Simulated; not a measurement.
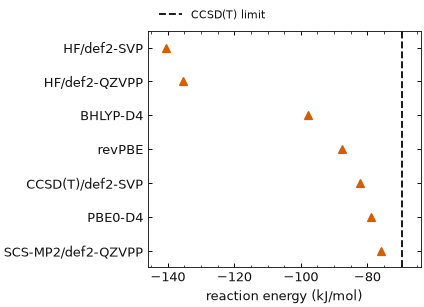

Electronic reaction energy of CH₈BInSi ([SiH3]B[CH2][InH2]) + H₂Se ([SeH2]) → InH₃Se ([SeH][InH2]) + CH₇BSi (CB[SiH3]) (SMILES in brackets) at several levels (functionals in def2-TZVPP unless a basis is named), isolated molecules at PBE0-D4 triple-zeta geometries, minima by their frequencies, no zero-point or thermal terms. The line is frozen-core CCSD(T) at the basis limit (MP2 extrapolated from triple and quadruple zeta, plus CCSD(T) less MP2 in a smaller set). No dispersion term is added to revPBE. The distance of HF/def2-SVP, CCSD(T)/def2-SVP and SCS-MP2/def2-QZVPP to the limit includes basis error. Core potentials past Kr.

**What range do the values span, the line included?**

From −140.4 kJ/mol (HF/def2-SVP) to −69.6 kJ/mol (CCSD(T) limit).

**Give the values.**

| level | kJ/mol | less CCSD(T) limit |
| --- | --- | --- |
| HF/def2-SVP | −140.4 | −70.8 |
| HF/def2-QZVPP | −135.3 | −65.7 |
| BHLYP-D4 | −97.8 | −28.2 |
| revPBE | −87.7 | −18.1 |
| CCSD(T)/def2-SVP | −82.2 | −12.6 |
| PBE0-D4 | −79.0 | −9.4 |
| SCS-MP2/def2-QZVPP | −76.0 | −6.4 |
| CCSD(T) limit | −69.6 | 0.0 |

Known limits of this run: no scalar relativity up to krypton; outer-core shells are correlated without core-valence functions, which makes the correlated values less sure; spin-orbit coupling is left out, and with In it can shift these values; one conformer of each flexible molecule.
